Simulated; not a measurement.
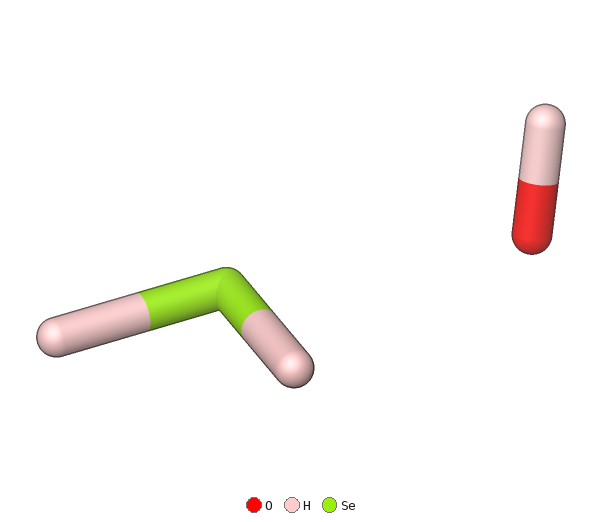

The species has charge −1 and is a spin singlet. Geometry: a pair of rigid molecules at a changed separation. Properties computed with RKS PBE0-D4/def2-TZVPPD.

Predict the main results.

The species is H₃OSe⁻ (`[OH-].[SeH2]`).
- HOMO energy (Kohn–Sham orbital): −0.43 eV

Timing: the PBE0-D4/def2-TZVPPD run behind this (5 atoms in its input) took 2.6 s on 2 threads of Arm Neoverse V1. The host was shared, so the time is rough. The program was a development build.
